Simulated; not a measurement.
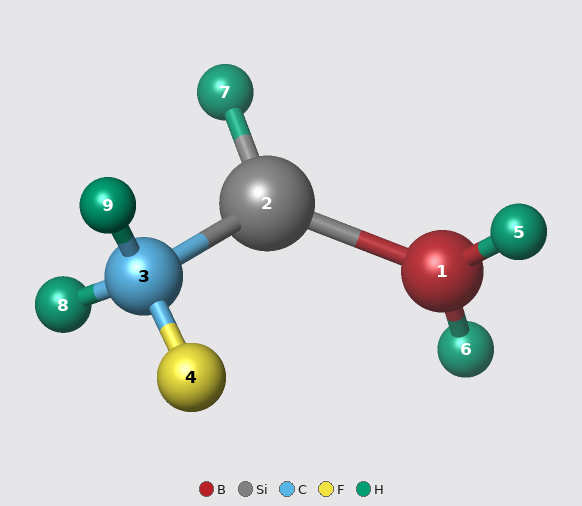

Charge +1, singlet. Computed geometry: PBE0-D4/def2-TZVP optimisation. No frequency run is at hand to confirm it as a minimum.

What is the geometry at Si2?

Answer. Si2 has 3 neighbours (B1 at 2.00, C3 at 1.86, H7 at 1.48 Å); the arrangement is trigonal planar.

What is the geometry at C3?

Answer. C3 has 4 neighbours (Si2 at 1.86, F4 at 1.36, H8 at 1.10, H9 at 1.10 Å); the arrangement is tetrahedral.

What is the geometry at B1?

Answer. B1 has 3 neighbours (Si2 at 2.00, H5 at 1.19, H6 at 1.19 Å); the arrangement is trigonal planar.

What is the dihedral angle B1–Si2–C3–F4?

Answer. 0° in size, that is syn (eclipsed).

Run time: the PBE0-D4/def2-TZVP relaxation behind this (9 atoms in its input) took 98 s on 2 threads of AMD EPYC 7571. The host was shared, so the time is rough. The program was a development build.
